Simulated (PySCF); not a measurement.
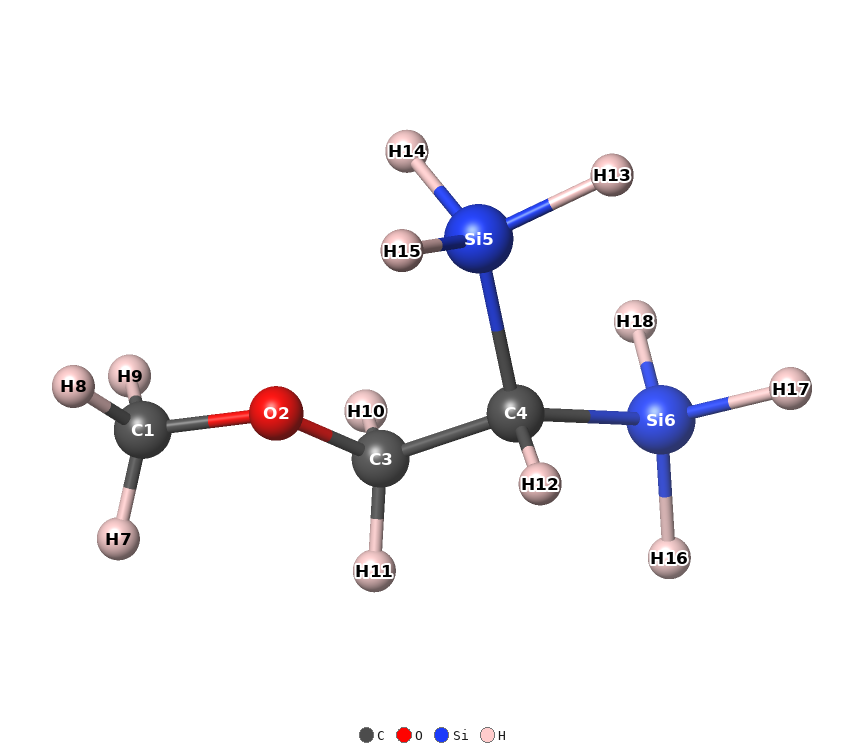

The geometry was computed by an optimisation with GFN2-xTB. No frequency run is at hand to confirm it as a minimum. Electric field gradients from the ground-state density, PBE0/pcSseg-1 (PySCF 2.14.0), non-relativistic apart from any core potentials.

Give the largest field-gradient component, the quadrupole coupling constant and the asymmetry for 17O at O2 (Q = −25.6 mb), 2H at H7 (Q = 2.86 mb), 2H at H8 (Q = 2.86 mb).

```
atom  V_zz (a.u.)  e²qQ/h (MHz)     η
  O2       −1.980         11.91  0.96
  H7        0.290         0.195  0.08
  H8        0.306         0.206  0.07
```

The geometry is semi-empirical. Around Si such bond lengths and angles can be off by a tenth of an ångström or more and by several degrees, and values that hang on the shape move with them.

Timing: the PBE0/pcSseg-1 NMR shielding run behind this (18 atoms in its input) took 27 s on one thread of Arm Neoverse V1, with a peak memory of 0.87 GiB. The host was shared with other jobs.
